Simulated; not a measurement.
# CH8AlBN2: what the fields show

Input

```
crystal:
  periodic: [false, false, false]
  atoms:
    - { symbol: C, position_ang: [-1.044, 1.122, -1.1967] }
    - { symbol: "N", position_ang: [-1.1939, -0.2892, -1.3037] }
    - { symbol: Al, position_ang: [-0.9296, -1.1016, 0.4] }
    - { symbol: B, position_ang: [1.0052, -0.9099, 1.3588] }
    - { symbol: "N", position_ang: [2.0639, -0.1486, 0.6905] }
    - { symbol: H, position_ang: [-1.2756, 1.6272, -2.2107] }
    - { symbol: H, position_ang: [-0.0538, 1.4791, -0.8639] }
    - { symbol: H, position_ang: [-1.8248, 1.5791, -0.5188] }
    - { symbol: H, position_ang: [-0.4221, -0.6026, -1.8918] }
    - { symbol: H, position_ang: [-2.0427, -1.9923, 1.0991] }
    - { symbol: H, position_ang: [1.0979, -1.4805, 2.4092] }
    - { symbol: H, position_ang: [2.9118, -0.2074, 1.3541] }
    - { symbol: H, position_ang: [1.7282, 0.8899, 0.6887] }
basis:
  gaussian:
    orbitals: "6-31G*"
hamiltonian:
  xc: r2scan0
output:
  orbitals: {}
```

Run with:

```sh
python energy_ch8albn2.py
```

The calculation used SCF r2SCAN0, Gaussian basis.

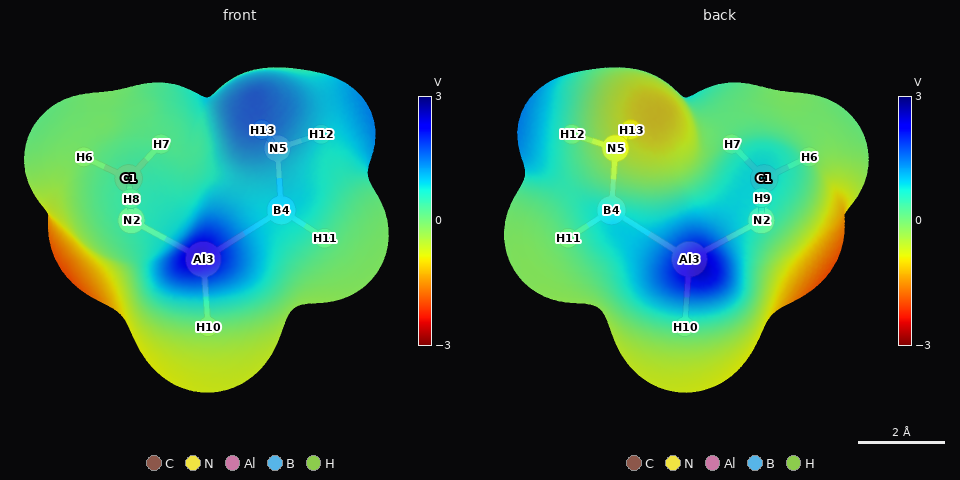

Figure 1. The electrostatic potential painted on the density surface at 0.001 e/bohr³, seen from the front and from behind; the colour scale runs from red (negative) to blue (positive).

Q: Which sites attract a positive test charge, and which a negative one?

A: A positive charge is drawn to the negative regions and a negative charge to the positive ones. The most negative region (about −1.9 V, or −44 kcal/mol for a unit charge) lies over N2, the most positive (about +2.4 V, or +55 kcal/mol for a unit charge) over Al3. N2 is a likely acceptor of a hydrogen bond.

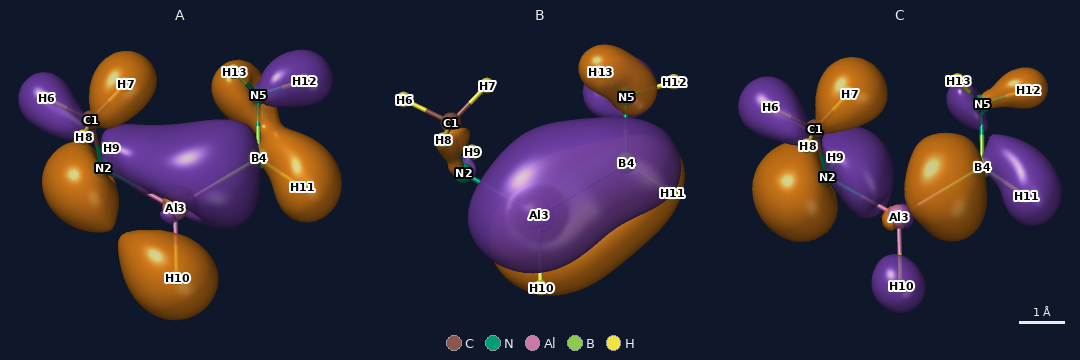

Figure 2. Three frontier orbitals at ±0.08 Å⁻³ᐟ² (orange and purple are the two phases), in no order.

Q: Order the three orbitals by energy and name them.

A: A is the HOMO−1 (−7.16 eV). Its weight (Hirshfeld) is mainly on Al3 (about 25 %), B4 (about 20 %), N2 (about 20 %), H10 (about 10 %) and N5 (about 10 %). C is the HOMO (−5.86 eV). It lies mainly on N2 (about 45 %), B4 (about 15 %), Al3 (about 10 %) and C1 (about 5 %). B is the LUMO (−1.89 eV). Its weight (Hirshfeld) is mainly on Al3 (about 50 %), B4 (about 30 %) and N5 (about 10 %); π-bonding across Al3–B4.

Q: What is the HOMO–LUMO gap?

A: 3.97 eV between the orbital energies.

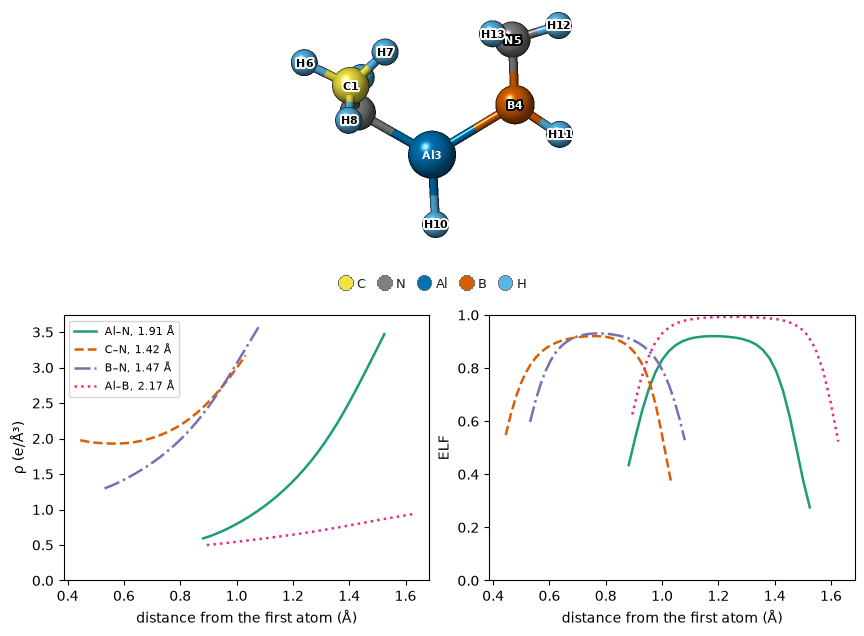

Figure 3. Electron density and electron localisation function along straight lines between neighbouring atoms. The curves leave out the atomic cores. The structure is drawn too.

Q: What can be read from the curves?

A: Al–N (1.91 Å): the density is about 0.7 e/Å³ at the midpoint; the ELF peaks at about 0.90 in the valence shell of N, 0.7 Å from its nucleus, and is about 0.70 at the midpoint.
C–N (1.42 Å): ρ at the midpoint is about 2 e/Å³; the ELF peaks at about 0.90 between the atoms: localised, covalent bonding.
B–N (1.47 Å): ρ at the midpoint is about 1.8 e/Å³; the ELF peaks at about 0.95 between the atoms, as expected for a shared but strongly polarised pair.
Al–B (2.17 Å): the density is about 0.59 e/Å³ at the midpoint; the ELF peaks at about 1 between the atoms; a shared electron pair.

The run behind this (13 atoms in its input) took 6.7 s of wall time on one thread of Arm Neoverse V2. The host was shared, so the time is rough. The program was a development build.
